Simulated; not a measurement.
**Run report: BPH$_{5}$Cl, nudged elastic band (part 1 of 2)**

System: BPH$_{5}$Cl.
Method: RKS B3LYP-D4/6-31G*.

The run did not end well. One setting was made poor on purpose. It belongs to a series of runs on one base structure; here: band between the two ends.

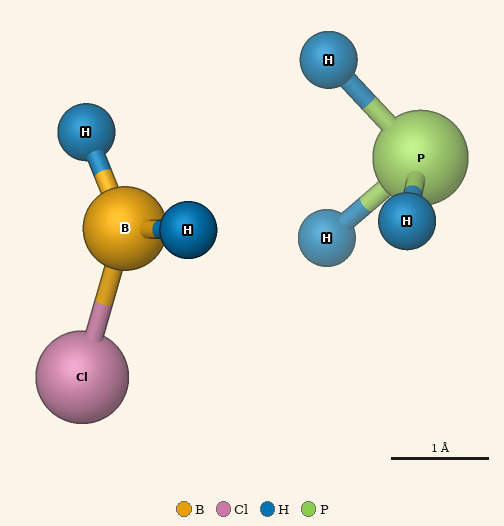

Fig. 1: The starting structure (ball-and-stick view, seen at a tilt).

Outcome:

```tsv
quantity	value
outcome	not converged
highest image above the start (band not converged)	1.228 eV
highest image above the end	0.489 eV
hardware	1 thread of Arm Neoverse V2, 24 GiB of memory available, shared host
wall time	19 min
peak memory	0.12 GiB
```

Diagnosis:

The run did not converge: “NEB band did not converge after 60 iterations: max|band force component| = 3.78e-1 eV/Å (threshold 5.0e-2); raise `neb.max_iterations` in a new run, which can start from the last band evaluated (`neb.initial_path`, with `crystal.atoms` and `neb.final_atoms` set to its first and last images), add images, or start from endpoints closer to local minima …” Its last values aren't those of a finished run. A deliberately poor setting: step length.

Input:
```yaml
crystal:
  periodic: [false, false, false]
  atoms:
    - { symbol: B, position_ang: [0.03248, 0.333261, 0.086647] }
    - { symbol: Cl, position_ang: [0.094133, 1.04094, 1.690642] }
    - { symbol: H, position_ang: [1.053559, 0.207175, -0.508723] }
    - { symbol: H, position_ang: [-1.031282, 0.038588, -0.354461] }
    - { symbol: P, position_ang: [0.276814, -3.176182, 0.887767] }
    - { symbol: H, position_ang: [-0.577132, -2.694726, -0.145076] }
    - { symbol: H, position_ang: [1.335458, -2.284893, 0.551782] }
    - { symbol: H, position_ang: [-0.26883, -2.300462, 1.867824] }
basis:
  gaussian: { orbitals: "6-31G*" }
hamiltonian:
  xc: b3lyp
  dispersion: d4
neb:
  order_check: false
  images: 9
  f_tol: 0.05
  max_iterations: 60
  max_displacement: 0.02
  optimiser: fire
  final_atoms:
    - { symbol: B, position_ang: [0.1449612, -0.45239574, -0.92510257] }
    - { symbol: Cl, position_ang: [-0.24421572, -0.56334045, 3.98055569] }
    - { symbol: H, position_ang: [1.13987437, 0.13820889, -1.21090352] }
    - { symbol: H, position_ang: [-0.9063851, -0.14437222, -1.39344111] }
    - { symbol: P, position_ang: [0.1966652, -1.71851262, 0.4620118] }
    - { symbol: H, position_ang: [-0.73796459, -2.72047986, 0.11885506] }
    - { symbol: H, position_ang: [1.40990368, -2.42424193, 0.30555993] }
    - { symbol: H, position_ang: [-0.08763904, -0.95116507, 2.73886671] }
  initial_path:
    images:
      - { positions_ang: [[0.03248, 0.333261, 0.086647], [0.094133, 1.04094, 1.690642], [1.053559, 0.207175, -0.508723], [-1.031282, 0.038588, -0.354461], [0.276814, -3.176182, 0.887767], [-0.577132, -2.694726, -0.145076], [1.335458, -2.284893, 0.551782], [-0.26883, -2.300462, 1.867824]] }
      - { positions_ang: [[0.0234603, 0.26719461, 0.07120443], [0.07193673, 0.82946761, 1.79638268], [1.04663526, 0.1699024, -0.52367014], [-1.03340553, 0.02996356, -0.40109384], [0.24229987, -2.9603452, 0.84785318], [-0.59214876, -2.73993429, -0.15342042], [1.36020305, -2.33229867, 0.57817967], [-0.20378093, -2.10024902, 1.86096645]] }
      - { positions_ang: [[0.01444061, 0.20112821, 0.05576186], [0.04974046, 0.61799521, 1.90212335], [1.03971152, 0.13262981, -0.53861728], [-1.03552905, 0.02133913, -0.44772668], [0.20778574, -2.7445084, 0.80793936], [-0.60716552, -2.78514258, -0.16176484], [1.3849481, -2.37970435, 0.60457734], [-0.13873187, -1.90003603, 1.85410889]] }
      - { positions_ang: [[0.00542091, 0.13506182, 0.04031929], [0.02754419, 0.40652282, 2.00786403], [1.03278778, 0.09535721, -0.55356442], [-1.03765258, 0.01271469, -0.49435951], [0.17327161, -2.52867159, 0.76802553], [-0.62218227, -2.83035088, -0.17010927], [1.40969315, -2.42711002, 0.63097501], [-0.0736828, -1.69982305, 1.84725134]] }
      - { positions_ang: [[-0.00359878, 0.06899543, 0.02487672], [0.00534792, 0.19505042, 2.11360471], [1.02586404, 0.05808462, -0.56851157], [-1.0397761, 0.00409025, -0.54099235], [0.13875748, -2.31283479, 0.72811171], [-0.63719903, -2.87555917, -0.17845369], [1.4344382, -2.4745157, 0.65737268], [-0.00863373, -1.49961006, 1.84039379]] }
      - { positions_ang: [[-0.01261848, 0.00292903, 0.00943415], [-0.01684835, -0.01642197, 2.21934538], [1.0189403, 0.02081202, -0.58345871], [-1.04189963, -0.00453418, -0.58762519], [0.10424335, -2.09699799, 0.68819789], [-0.65221579, -2.92076746, -0.18679811], [1.45918325, -2.52192137, 0.68377035], [0.05641534, -1.29939708, 1.83353624]] }
      - { positions_ang: [[0.01889746, -0.08813592, -0.17747319], [-0.06232182, -0.12580567, 2.57158744], [1.04312711, 0.0442914, -0.70894767], [-1.01479672, -0.03250179, -0.74878838], [0.12272772, -2.02130092, 0.64296067], [-0.66936555, -2.88070994, -0.12566748], [1.44932734, -2.50238548, 0.60812827], [0.02760446, -1.22975068, 2.01460233]] }
      - { positions_ang: [[0.05041339, -0.17920088, -0.36438054], [-0.1077953, -0.23518936, 2.9238295], [1.06731393, 0.06777077, -0.83443663], [-0.98769382, -0.0604694, -0.90995156], [0.14121209, -1.94560384, 0.59772345], [-0.68651531, -2.84065242, -0.06453684], [1.43947142, -2.48284959, 0.53248618], [-0.00120641, -1.16010427, 2.19566843]] }
      - { positions_ang: [[0.08192933, -0.27026583, -0.55128788], [-0.15326877, -0.34457306, 3.27607157], [1.09150074, 0.09125015, -0.95992559], [-0.96059091, -0.08843701, -1.07111475], [0.15969646, -1.86990677, 0.55248623], [-0.70366507, -2.8005949, -0.00340621], [1.42961551, -2.46331371, 0.4568441], [-0.03001729, -1.09045787, 2.37673452]] }
      - { positions_ang: [[0.11344526, -0.36133078, -0.73819522], [-0.19874225, -0.45395676, 3.62831363], [1.11568756, 0.11472952, -1.08541455], [-0.933488, -0.11640462, -1.23227793], [0.17818083, -1.79420969, 0.50724902], [-0.72081483, -2.76053738, 0.05772443], [1.4197596, -2.44377782, 0.38120201], [-0.05882816, -1.02081147, 2.55780062]] }
      - { positions_ang: [[0.1449612, -0.45239574, -0.92510257], [-0.24421572, -0.56334045, 3.98055569], [1.13987437, 0.13820889, -1.21090352], [-0.9063851, -0.14437222, -1.39344111], [0.1966652, -1.71851262, 0.4620118], [-0.73796459, -2.72047986, 0.11885506], [1.40990368, -2.42424193, 0.30555993], [-0.08763904, -0.95116507, 2.73886671]] }
```

Launched with:
```bash
dft run input.yaml --threads 1 --pin off --max-ram 2048MiB --backend cpu --events-out ev --progress --plain --runs-dir out
```

What the program printed:
```
Engine: dft, aarch64-unknown-linux-gnu
Functional definition: B3LYP
  parameter a0 = 0.2
  parameter ax = 0.72
  parameter ac = 0.81
  exchange = (1 - a0 - ax)*slater_x + ax*b88_x + a0*exact_x
  correlation = (1 - ac)*vwn_rpa_c + ac*lyp_c
700 factors; integrals over basis functions are off by at most 4.5e-4 eV
mean field evaluation 1: about -22568.7959 eV, gradient 1.3e1 eV
mean field evaluation 2: about -22569.1309 eV, gradient 8.9e0 eV
mean field evaluation 4: about -22569.3730 eV, gradient 5.5e-1 eV
mean field evaluation 8: about -22569.3831 eV, gradient 6.7e-3 eV
mean field -22569.38311716 eV, -829.4095314784 hartree, gradient 4.0e-5 eV, S^2 0.000000; 0 other end points of the search recorded, 0 dependent functions left out
the calculation of the forces begins
reference -22569.38335716 eV, -829.4095402980 hartree; 21, 21 occupied and 42, 42 virtual orbitals, 700 factors
695 factors; integrals over basis functions are off by at most 7.2e-4 eV
mean field evaluation 16: about -22568.6317 eV, gradient 2.2e0 eV
mean field -22568.65400968 eV, -829.3827372728 hartree, gradient 9.6e-6 eV, S^2 0.000000; 0 other end points of the search recorded, 0 dependent functions left out
[... from here on the field's lines of each further geometry are left out, up to the last ...]
NEB iter   1: max|band force component| = 6.742e0 eV/Å  barrier→ = 3.7584 eV  barrier← = 3.0188 eV  Δτ_max = 0.0200 Å  (258 SCF iters)
NEB iter   2: max|band force component| = 5.795e0 eV/Å  barrier→ = 3.4686 eV  barrier← = 2.7290 eV  Δτ_max = 0.0200 Å  (235 SCF iters)
NEB iter   3: max|band force component| = 5.096e0 eV/Å  barrier→ = 3.1980 eV  barrier← = 2.4585 eV  Δτ_max = 0.0200 Å  (237 SCF iters)
NEB iter   4: max|band force component| = 4.476e0 eV/Å  barrier→ = 2.9530 eV  barrier← = 2.2134 eV  Δτ_max = 0.0200 Å  (230 SCF iters)
NEB iter   5: max|band force component| = 3.925e0 eV/Å  barrier→ = 2.7282 eV  barrier← = 1.9887 eV  Δτ_max = 0.0200 Å  (225 SCF iters)
NEB iter   6: max|band force component| = 3.437e0 eV/Å  barrier→ = 2.5199 eV  barrier← = 1.7804 eV  Δτ_max = 0.0200 Å  (226 SCF iters)
NEB iter   7: max|band force component| = 3.041e0 eV/Å  barrier→ = 2.3260 eV  barrier← = 1.5864 eV  Δτ_max = 0.0200 Å  (219 SCF iters)
NEB iter   8: max|band force component| = 2.721e0 eV/Å  barrier→ = 2.1465 eV  barrier← = 1.4070 eV  Δτ_max = 0.0200 Å  (220 SCF iters)
NEB iter   9: max|band force component| = 2.390e0 eV/Å  barrier→ = 2.0100 eV  barrier← = 1.2704 eV  Δτ_max = 0.0200 Å  (217 SCF iters)
NEB iter  10: max|band force component| = 2.086e0 eV/Å  barrier→ = 1.9175 eV  barrier← = 1.1779 eV  Δτ_max = 0.0200 Å  (210 SCF iters)
NEB iter  11: max|band force component| = 1.951e0 eV/Å  barrier→ = 1.8354 eV  barrier← = 1.0958 eV  Δτ_max = 0.0200 Å  (210 SCF iters)
NEB iter  12: max|band force component| = 1.854e0 eV/Å  barrier→ = 1.7717 eV  barrier← = 1.0321 eV  Δτ_max = 0.0200 Å  (211 SCF iters)
NEB iter  13: max|band force component| = 1.827e0 eV/Å  barrier→ = 1.7185 eV  barrier← = 0.9790 eV  Δτ_max = 0.0200 Å  (207 SCF iters)
NEB iter  14: max|band force component| = 1.847e0 eV/Å  barrier→ = 1.6727 eV  barrier← = 0.9331 eV  Δτ_max = 0.0200 Å  (208 SCF iters)
NEB iter  15: max|band force component| = 1.846e0 eV/Å  barrier→ = 1.6320 eV  barrier← = 0.8924 eV  Δτ_max = 0.0200 Å  (209 SCF iters)
NEB iter  16: max|band force component| = 1.826e0 eV/Å  barrier→ = 1.5968 eV  barrier← = 0.8573 eV  Δτ_max = 0.0200 Å  (206 SCF iters)
NEB iter  17: max|band force component| = 1.790e0 eV/Å  barrier→ = 1.5658 eV  barrier← = 0.8262 eV  Δτ_max = 0.0200 Å  (205 SCF iters)
NEB iter  18: max|band force component| = 1.741e0 eV/Å  barrier→ = 1.5409 eV  barrier← = 0.8014 eV  Δτ_max = 0.0200 Å  (204 SCF iters)
NEB iter  19: max|band force component| = 1.680e0 eV/Å  barrier→ = 1.5232 eV  barrier← = 0.7836 eV  Δτ_max = 0.0200 Å  (204 SCF iters)
NEB iter  20: max|band force component| = 1.607e0 eV/Å  barrier→ = 1.5061 eV  barrier← = 0.7666 eV  Δτ_max = 0.0200 Å  (204 SCF iters)
NEB iter  21: max|band force component| = 1.525e0 eV/Å  barrier→ = 1.4895 eV  barrier← = 0.7499 eV  Δτ_max = 0.0200 Å  (203 SCF iters)
NEB iter  22: max|band force component| = 1.435e0 eV/Å  barrier→ = 1.4728 eV  barrier← = 0.7333 eV  Δτ_max = 0.0200 Å  (204 SCF iters)
NEB iter  23: max|band force component| = 1.339e0 eV/Å  barrier→ = 1.4559 eV  barrier← = 0.7163 eV  Δτ_max = 0.0197 Å  (204 SCF iters)
NEB iter  24: max|band force component| = 1.240e0 eV/Å  barrier→ = 1.4384 eV  barrier← = 0.6989 eV  Δτ_max = 0.0200 Å  (206 SCF iters)
NEB iter  25: max|band force component| = 1.134e0 eV/Å  barrier→ = 1.4200 eV  barrier← = 0.6804 eV  Δτ_max = 0.0166 Å  (204 SCF iters)
NEB iter  26: max|band force component| = 1.047e0 eV/Å  barrier→ = 1.4029 eV  barrier← = 0.6634 eV  Δτ_max = 0.0200 Å  (200 SCF iters)
NEB iter  27: max|band force component| = 9.391e-1 eV/Å  barrier→ = 1.3808 eV  barrier← = 0.6413 eV  Δτ_max = 0.0136 Å  (204 SCF iters)
NEB iter  28: max|band force component| = 8.658e-1 eV/Å  barrier→ = 1.3633 eV  barrier← = 0.6237 eV  Δτ_max = 0.0200 Å  (196 SCF iters)
NEB iter  29: max|band force component| = 7.552e-1 eV/Å  barrier→ = 1.3352 eV  barrier← = 0.5956 eV  Δτ_max = 0.0109 Å  (200 SCF iters)
NEB iter  30: max|band force component| = 6.939e-1 eV/Å  barrier→ = 1.3166 eV  barrier← = 0.5771 eV  Δτ_max = 0.0200 Å  (193 SCF iters)
NEB iter  31: max|band force component| = 5.784e-1 eV/Å  barrier→ = 1.2791 eV  barrier← = 0.5396 eV  Δτ_max = 0.0084 Å  (205 SCF iters)
NEB iter  32: max|band force component| = 5.279e-1 eV/Å  barrier→ = 1.2649 eV  barrier← = 0.5253 eV  Δτ_max = 0.0162 Å  (191 SCF iters)
NEB iter  33: max|band force component| = 6.526e-1 eV/Å  barrier→ = 1.2470 eV  barrier← = 0.5074 eV  CI = image 6  Δτ_max = 0.0200 Å  (199 SCF iters)
NEB iter  34: max|band force component| = 6.737e-1 eV/Å  barrier→ = 1.2342 eV  barrier← = 0.4946 eV  CI = image 6  Δτ_max = 0.0111 Å  (206 SCF iters)
NEB iter  35: max|band force component| = 6.946e-1 eV/Å  barrier→ = 1.2353 eV  barrier← = 0.4957 eV  CI = image 6  Δτ_max = 0.0200 Å  (191 SCF iters)
NEB iter  36: max|band force component| = 7.215e-1 eV/Å  barrier→ = 1.2375 eV  barrier← = 0.4979 eV  CI = image 6  Δτ_max = 0.0112 Å  (200 SCF iters)
NEB iter  37: max|band force component| = 7.190e-1 eV/Å  barrier→ = 1.2387 eV  barrier← = 0.4992 eV  CI = image 6  Δτ_max = 0.0200 Å  (190 SCF iters)
NEB iter  38: max|band force component| = 7.116e-1 eV/Å  barrier→ = 1.2408 eV  barrier← = 0.5012 eV  CI = image 6  Δτ_max = 0.0109 Å  (197 SCF iters)
NEB iter  39: max|band force component| = 7.017e-1 eV/Å  barrier→ = 1.2417 eV  barrier← = 0.5021 eV  CI = image 6  Δτ_max = 0.0200 Å  (187 SCF iters)
NEB iter  40: max|band force component| = 6.824e-1 eV/Å  barrier→ = 1.2430 eV  barrier← = 0.5034 eV  CI = image 6  Δτ_max = 0.0104 Å  (197 SCF iters)
NEB iter  41: max|band force component| = 6.694e-1 eV/Å  barrier→ = 1.2433 eV  barrier← = 0.5038 eV  CI = image 6  Δτ_max = 0.0200 Å  (192 SCF iters)
NEB iter  42: max|band force component| = 6.442e-1 eV/Å  barrier→ = 1.2438 eV  barrier← = 0.5042 eV  CI = image 6  Δτ_max = 0.0098 Å  (197 SCF iters)
NEB iter  43: max|band force component| = 6.304e-1 eV/Å  barrier→ = 1.2436 eV  barrier← = 0.5041 eV  CI = image 6  Δτ_max = 0.0193 Å  (191 SCF iters)
NEB iter  44: max|band force component| = 6.035e-1 eV/Å  barrier→ = 1.2432 eV  barrier← = 0.5036 eV  CI = image 6  Δτ_max = 0.0200 Å  (203 SCF iters)
NEB iter  45: max|band force component| = 5.760e-1 eV/Å  barrier→ = 1.2424 eV  barrier← = 0.5028 eV  CI = image 6  Δτ_max = 0.0087 Å  (204 SCF iters)
NEB iter  46: max|band force component| = 5.629e-1 eV/Å  barrier→ = 1.2417 eV  barrier← = 0.5021 eV  CI = image 6  Δτ_max = 0.0172 Å  (191 SCF iters)
NEB iter  47: max|band force component| = 5.379e-1 eV/Å  barrier→ = 1.2402 eV  barrier← = 0.5006 eV  CI = image 6  Δτ_max = 0.0200 Å  (201 SCF iters)
NEB iter  48: max|band force component| = 5.107e-1 eV/Å  barrier→ = 1.2383 eV  barrier← = 0.4988 eV  CI = image 6  Δτ_max = 0.0078 Å  (201 SCF iters)
NEB iter  49: max|band force component| = 5.004e-1 eV/Å  barrier→ = 1.2374 eV  barrier← = 0.4978 eV  CI = image 6  Δτ_max = 0.0154 Å  (191 SCF iters)
NEB iter  50: max|band force component| = 4.812e-1 eV/Å  barrier→ = 1.2355 eV  barrier← = 0.4960 eV  CI = image 6  Δτ_max = 0.0200 Å  (201 SCF iters)
NEB iter  51: max|band force component| = 4.586e-1 eV/Å  barrier→ = 1.2332 eV  barrier← = 0.4937 eV  CI = image 6  Δτ_max = 0.0070 Å  (199 SCF iters)
NEB iter  52: max|band force component| = 4.514e-1 eV/Å  barrier→ = 1.2324 eV  barrier← = 0.4928 eV  CI = image 6  Δτ_max = 0.0138 Å  (191 SCF iters)
NEB iter  53: max|band force component| = 4.381e-1 eV/Å  barrier→ = 1.2308 eV  barrier← = 0.4913 eV  CI = image 6  Δτ_max = 0.0200 Å  (202 SCF iters)
NEB iter  54: max|band force component| = 4.216e-1 eV/Å  barrier→ = 1.2289 eV  barrier← = 0.4894 eV  CI = image 6  Δτ_max = 0.0064 Å  (202 SCF iters)
NEB iter  55: max|band force component| = 4.167e-1 eV/Å  barrier→ = 1.2285 eV  barrier← = 0.4889 eV  CI = image 6  Δτ_max = 0.0127 Å  (189 SCF iters)
NEB iter  56: max|band force component| = 4.080e-1 eV/Å  barrier→ = 1.2277 eV  barrier← = 0.4881 eV  CI = image 6  Δτ_max = 0.0188 Å  (199 SCF iters)
NEB iter  57: max|band force component| = 3.971e-1 eV/Å  barrier→ = 1.2270 eV  barrier← = 0.4875 eV  CI = image 6  Δτ_max = 0.0200 Å  (200 SCF iters)
NEB iter  58: max|band force component| = 3.879e-1 eV/Å  barrier→ = 1.2270 eV  barrier← = 0.4875 eV  CI = image 6  Δτ_max = 0.0058 Å  (200 SCF iters)
NEB iter  59: max|band force component| = 3.845e-1 eV/Å  barrier→ = 1.2274 eV  barrier← = 0.4878 eV  CI = image 6  Δτ_max = 0.0115 Å  (189 SCF iters)
the calculation of the forces begins
reference -22568.55915996 eV, -829.3792516098 hartree; 21, 21 occupied and 42, 42 virtual orbitals, 696 factors
these checks for a lower state are left out or cut short: starts, cluster_reference, orbital_swaps, neighbouring_geometries, increment
695 factors; integrals over basis functions are off by at most 6.7e-4 eV
mean field -22568.62218589 eV, -829.3815677699 hartree, gradient 1.1e-5 eV, S^2 0.000000; 0 other end points of the search recorded, 0 dependent functions left out
the calculation of the forces begins
reference -22568.62244268 eV, -829.3815772069 hartree; 21, 21 occupied and 42, 42 virtual orbitals, 695 factors
NEB iter  60: max|band force component| = 3.783e-1 eV/Å  barrier→ = 1.2283 eV  barrier← = 0.4887 eV  CI = image 6  Δτ_max = 0.0171 Å  (200 SCF iters)
```
